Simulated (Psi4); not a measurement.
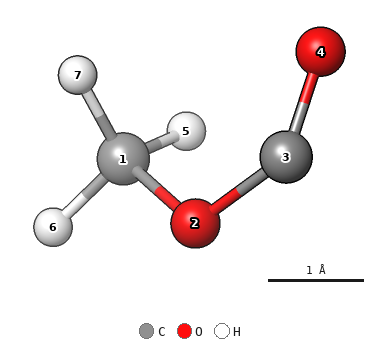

*The input geometry (ball-and-stick view, seen at a tilt; atoms are numbered from 1 in the order of the input).*

Bond lengths as drawn: C–H 1.09 Å and C–O 1.18 to 1.45 Å.

## Single-point calculation of C2H3O2 (charge +1)

System: C2H3O2, charge +1.
Method: B2PLYP/6-311+G**, RKS (Psi4 1.11).

The geometry is that of the parent species in another charge or spin state. The geometry comes from this level: PBE0-D4/def2-TZVP.

## The input (calc.py)
```python
import psi4

psi4.set_memory('1600 MB')
psi4.set_num_threads(1)
psi4.set_output_file('psi4.out', False)

molecule = psi4.geometry("""
1 1
C     -0.137400     0.706100    -0.167700
O     -0.791500    -0.444000     0.420600
C     -0.072000    -1.531900     0.481200
O      1.037700    -1.750200     0.135800
H      0.148900     0.480100    -1.194600
H     -0.870400     1.507400    -0.136900
H      0.745900     0.964400     0.416000
symmetry c1
no_reorient
no_com
""")

options = {'basis': '6-311+G**', 'puream': True, 'e_convergence': 1e-09, 'd_convergence': 1e-08, 'scf_type': 'pk', 'dft_radial_points': 99, 'dft_spherical_points': 590, 'num_frozen_docc': 4}
psi4.set_options(options)

result = psi4.energy("B2PLYP")
print('E =', round(result, 9))
for k, v in sorted(psi4.core.scalar_variables().items()):
    print(f'{k:45s} {v:18.10f}')
```

Machine: 1 thread of Intel Xeon (Granite Rapids), 192 GiB of memory available, shared host.

Command:
```bash
python calc.py
```

## What the program printed
```
Psi4 1.11 release

   => Loading Basis Set <=

    Name: 6-311+G**
    Role: ORBITAL
    Keyword: BASIS

         ---------------------------------------------------------
                                   SCF
                              RKS Reference
                        1 Threads,   1525 MiB Core
         ---------------------------------------------------------

  ==> Geometry <==

    Molecular point group: c1
    Full point group: C1

    Geometry (in Angstrom), charge = 1, multiplicity = 1:

       Center              X                  Y                   Z               Mass
    ------------   -----------------  -----------------  -----------------  -----------------
         C           -0.137400000000     0.706100000000    -0.167700000000    12.000000000000
         O           -0.791500000000    -0.444000000000     0.420600000000    15.994914619570
         C           -0.072000000000    -1.531900000000     0.481200000000    12.000000000000
         O            1.037700000000    -1.750200000000     0.135800000000    15.994914619570
         H            0.148900000000     0.480100000000    -1.194600000000     1.007825032230
         H           -0.870400000000     1.507400000000    -0.136900000000     1.007825032230
         H            0.745900000000     0.964400000000     0.416000000000     1.007825032230

  Running in c1 symmetry.

  Rotational constants: A =      0.65013  B =      0.16498  C =      0.13497 [cm^-1]
  Rotational constants: A =  19490.52578  B =   4945.96059  C =   4046.34826 [MHz]
  Nuclear repulsion =  114.259280625607246

  Charge       = 1
  Multiplicity = 1
  Electrons    = 30
  Nalpha       = 15
  Nbeta        = 15

  ==> Algorithm <==

  SCF Algorithm Type is PK.
  DIIS enabled.
  MOM disabled.
  Fractional occupation disabled.
  Guess Type is SAD.
  Energy threshold   = 1.00e-09
  Density threshold  = 1.00e-08
  Integral threshold = 1.00e-12

  ==> Primary Basis <==

  Basis Set: 6-311+G**
    Blend: 6-311+G**
    Number of shells: 52
    Number of basis functions: 106
    Number of Cartesian functions: 110
    Spherical Harmonics?: true
    Max angular momentum: 2

  ==> DFT Potential <==

   => LibXC <=

    Version 7.1.2

   => Composite Functional: B2PLYP <=

    B2PLYP Double Hybrid Exchange-Correlation Functional

    Deriv               =              1
    GGA                 =           TRUE
    Meta                =          FALSE

    Exchange Hybrid     =           TRUE
    MP2 Hybrid          =           TRUE

   => Exchange Functionals <=

    0.4700     XC_GGA_X_B88

   => Exact (HF) Exchange <=

    0.5300               HF

   => Correlation Functionals <=

    0.7300     XC_GGA_C_LYP

   => MP2 Correlation <=

    0.2700       MP2

   => LibXC Density Thresholds  <==

    XC_GGA_C_LYP:  1.00E-14
    XC_GGA_X_B88:  1.00E-15

   => Molecular Quadrature <=

    Radial Scheme          =       TREUTLER
    Pruning Scheme         =           NONE
    Nuclear Scheme         =       TREUTLER

    Blocking Scheme        =         OCTREE
    BS radius alpha        =              1
    Pruning alpha          =              1
    Radial Points          =             99
    Spherical Points       =            590
    Total Points           =         392951
    Total Blocks           =           2839
    Max Points             =            256
    Max Functions          =            106
    Weights Tolerance      =       1.00E-15

  ==> Integral Setup <==

  Using in-core PK algorithm.
   Calculation information:
      Number of atoms:                   7
      Number of AO shells:              52
      Number of primitives:             94
      Number of atomic orbitals:       110
      Number of basis functions:       106

      Integral cutoff                 1.00e-12
      Number of threads:                 1

  Performing in-core PK
  Using 32165912 doubles for integral storage.
  We computed 900206 shell quartets total.
  Whereas there are 950131 unique shell quartets.

  ==> DiskJK: Disk-Based J/K Matrices <==

    J tasked:                  Yes
    K tasked:                  Yes
    wK tasked:                  No
    Memory [MiB]:              963
    Schwarz Cutoff:          1E-12

  Cached 16.7% of DFT collocation blocks in 0.162 [GiB].

  Minimum eigenvalue in the overlap matrix is 1.1281409094E-03.
  Reciprocal condition number of the overlap matrix is 1.3101357329E-04.
    Using symmetric orthogonalization.

  ==> Pre-Iterations <==

  SCF Guess: Superposition of Atomic Densities via on-the-fly atomic UHF (no occupation information).

   -------------------------
    Irrep   Nso     Nmo
   -------------------------
     A        106     106
   -------------------------
    Total     106     106
   -------------------------

  ==> Iterations <==

                        Total Energy        Delta E     RMS |[F,P]|

   @RKS iter SAD:  -227.32490542521955   -2.27325e+02   0.00000e+00
   @RKS iter   1:  -227.50578568922825   -1.80880e-01   6.17123e-03 DIIS/ADIIS
   @RKS iter   2:  -227.20635234788290    2.99433e-01   1.08424e-02 DIIS/ADIIS
   @RKS iter   3:  -227.68184279587874   -4.75490e-01   1.54194e-03 DIIS/ADIIS
   @RKS iter   4:  -227.69098746226638   -9.14467e-03   7.42574e-04 DIIS/ADIIS
   @RKS iter   5:  -227.69319370938086   -2.20625e-03   1.66747e-04 DIIS/ADIIS
   @RKS iter   6:  -227.69333549671833   -1.41787e-04   4.69747e-05 DIIS
   @RKS iter   7:  -227.69335884920233   -2.33525e-05   1.49195e-05 DIIS
   @RKS iter   8:  -227.69336448327439   -5.63407e-06   5.02200e-06 DIIS
   @RKS iter   9:  -227.69336506265955   -5.79385e-07   1.39084e-06 DIIS
   @RKS iter  10:  -227.69336509157216   -2.89126e-08   3.09182e-07 DIIS
   @RKS iter  11:  -227.69336509282621   -1.25405e-09   7.65294e-08 DIIS
   @RKS iter  12:  -227.69336509290014   -7.39249e-11   1.63942e-08 DIIS
   @RKS iter  13:  -227.69336509290329   -3.15481e-12   2.61671e-09 DIIS
  Energy and wave function converged.

  ==> Post-Iterations <==

   Electrons on quadrature grid:
      Ntotal   =   30.0000005970 ; deviation = 5.970e-07

    Orbital Energies [Eh]
    ---------------------

    Doubly Occupied:

       1A    -20.143969     2A    -20.114177     3A    -11.154985
       4A    -10.921019     5A     -1.615095     6A     -1.531163
       7A     -1.116251     8A     -0.957230     9A     -0.904583
      10A     -0.879667    11A     -0.867815    12A     -0.774796
      13A     -0.757568    14A     -0.703201    15A     -0.676550

    Virtual:

      16A     -0.397588    17A     -0.244533    18A     -0.133742
      19A     -0.105466    20A     -0.090238    21A     -0.088042
      22A     -0.079931    23A     -0.049488    24A     -0.044940
      25A     -0.014838    26A     -0.006417    27A     -0.001160
      28A      0.022098    29A      0.036676    30A      0.061245
      31A      0.074776    32A      0.086271    33A      0.098796
      34A      0.116737    35A      0.126905    36A      0.142575
      37A      0.158633    38A      0.176467    39A      0.277481
      40A      0.292073    41A      0.308593    42A      0.337041
      43A      0.364301    44A      0.394169    45A      0.459896
      46A      0.497229    47A      0.518956    48A      0.543832
      49A      0.660454    50A      0.686572    51A      0.814042
      52A      0.816449    53A      0.888195    54A      0.913574
      55A      0.961734    56A      0.968335    57A      0.996378
      58A      1.058639    59A      1.105769    60A      1.176527
      61A      1.195847    62A      1.313623    63A      1.333611
      64A      1.361147    65A      1.409018    66A      1.451672
      67A      1.504509    68A      1.568606    69A      1.608006
      70A      1.647930    71A      1.804175    72A      1.877656
      73A      1.984953    74A      2.049620    75A      2.317840
      76A      2.341897    77A      2.389280    78A      2.400447
      79A      2.429223    80A      2.457712    81A      2.571653
      82A      2.623990    83A      2.661182    84A      2.704943
      85A      2.879105    86A      2.879928    87A      2.950173
      88A      3.020415    89A      3.048145    90A      3.229377
      91A      3.383296    92A      3.537303    93A      3.692981
      94A      3.727858    95A      3.835881    96A      3.903428
      97A      4.861840    98A      4.879767    99A      4.927616
     100A      5.174799   101A      5.466941   102A      5.713129
     103A     23.911562   104A     24.107780   105A     50.206779
     106A     50.223956

    Final Occupation by Irrep:
              A
    DOCC [    15 ]
    NA   [    15 ]
    NB   [    15 ]

  @RKS Final Energy:  -227.69336509290329

   => Energetics <=

    Nuclear Repulsion Energy =            114.2592806256072464
    One-Electron Energy =                -527.7773084225548246
    Two-Electron Energy =                 199.5684717805494586
    DFT Exchange-Correlation Energy =     -13.7438090765051566
    Empirical Dispersion Energy =           0.0000000000000000
    VV10 Nonlocal Energy =                  0.0000000000000000
    Total Energy =                       -227.6933650929032922

Computation Completed

Properties will be evaluated at   0.000000,   0.000000,   0.000000 [a0]

Properties computed using the SCF density matrix

 Multipole Moments:

 ------------------------------------------------------------------------------------
     Multipole            Electronic (a.u.)      Nuclear  (a.u.)        Total (a.u.)
 ------------------------------------------------------------------------------------

 L = 1.  Multiply by 2.5417464519 to convert [e a0] to [Debye]
 Dipole X            :         -1.4923416            1.3938620           -0.0984797
 Dipole Y            :         35.8443419          -36.9564290           -1.1120870
 Dipole Z            :         -9.8768868           10.2360795            0.3591927
 Magnitude           :                                                    1.1727980

 ------------------------------------------------------------------------------------

	total time  =         17 seconds =       0.28 minutes

   => Loading Basis Set <=

    Name: (6-311+G** AUX)
    Role: RIFIT
    Keyword: DF_BASIS_MP2

	 --------------------------------------------------------
	                          DF-MP2
	      2nd-Order Density-Fitted Moller-Plesset Theory
	              RMP2 Wavefunction,   1 Threads

	 --------------------------------------------------------

   => Auxiliary Basis Set <=

  Basis Set: (6-311+G** AUX)
    Blend: HEAVY-AUG-CC-PVTZ-RI
    Number of shells: 142
    Number of basis functions: 514
    Number of Cartesian functions: 649
    Spherical Harmonics?: true
    Max angular momentum: 4

	 --------------------------------------------------------
	                 NBF =   106, NAUX =   514
	 --------------------------------------------------------
	   CLASS    FOCC     OCC    AOCC    AVIR     VIR    FVIR
	   PAIRS       4      15      11      91      91       0
	 --------------------------------------------------------

	-----------------------------------------------------------
	 ==================> DF-MP2 Energies <====================
	-----------------------------------------------------------
	 Reference Energy          =    -227.6933650929032922 [Eh]
	 Singles Energy            =      -0.0000000000000000 [Eh]
	 Same-Spin Energy          =      -0.2264343422474334 [Eh]
	 Opposite-Spin Energy      =      -0.6368006713545253 [Eh]
	 Correlation Energy        =      -0.8632350136019588 [Eh]
	 Total Energy              =    -228.5566001065052433 [Eh]
	-----------------------------------------------------------
	 ================> DF-SCS-MP2 Energies <==================
	-----------------------------------------------------------
	 SCS Same-Spin Scale       =       0.3333333333333333 [-]
	 SCS Opposite-Spin Scale   =       1.2000000000000000 [-]
	 SCS Same-Spin Energy      =      -0.0754781140824778 [Eh]
	 SCS Opposite-Spin Energy  =      -0.7641608056254304 [Eh]
	 SCS Correlation Energy    =      -0.8396389197079083 [Eh]
	 SCS Total Energy          =    -228.5330040126112010 [Eh]
	-----------------------------------------------------------

    B2PLYP Energy Summary
    ---------------------
    DFT Reference Energy                  =  -227.6933650929032922
    Scaled MP2 Correlation                =    -0.2330734536725289
    @Final double-hybrid DFT total energy =  -227.9264385465758096

	total time  =          1 seconds =       0.02 minutes
```

## Standard output
```
E = -227.926438547
B2PLYP DOUBLE-HYBRID CORRECTION ENERGY             -0.2330734537
B2PLYP TOTAL ENERGY                              -227.9264385466
CURRENT ENERGY                                   -227.9264385466
CURRENT REFERENCE ENERGY                         -227.6933650929
DD SOLVATION ENERGY                                 0.0000000000
DFT FUNCTIONAL TOTAL ENERGY                      -227.6933650929
DFT TOTAL ENERGY                                 -227.9264385466
DFT VV10 ENERGY                                     0.0000000000
DFT XC ENERGY                                     -13.7438090765
DOUBLE-HYBRID CORRECTION ENERGY                    -0.2330734537
GRID ELECTRONS ALPHA                               15.0000002985
GRID ELECTRONS BETA                                15.0000002985
GRID ELECTRONS TOTAL                               30.0000005970
NUCLEAR REPULSION ENERGY                          114.2592806256
ONE-ELECTRON ENERGY                              -527.7773084226
PCM POLARIZATION ENERGY                             0.0000000000
PE ENERGY                                           0.0000000000
SCF ITERATION ENERGY                             -227.6933650929
SCF ITERATIONS                                     13.0000000000
SCF TOTAL ENERGY                                 -227.6933650929
TWO-ELECTRON ENERGY                               199.5684717805
XC GRID RADIAL POINTS                              99.0000000000
XC GRID SPHERICAL POINTS                          590.0000000000
XC GRID TOTAL POINTS                           392951.0000000000
```

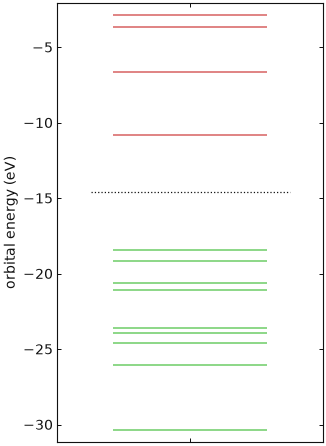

*Orbital energies near the frontier; the dotted line parts filled from empty levels, and levels within 0.02 eV of each other stand side by side.*

Highest filled −18.41 eV, lowest empty −10.82 eV, 7.59 eV apart.

## Summary

- outcome: converged
- total energy: −227.926439 hartree
- SCF energy: −227.693365 hartree
- basis functions: 106
- HOMO: −18.41 eV
- LUMO: −10.82 eV
- wall time: 18 s
- peak memory: 0.64 GiB
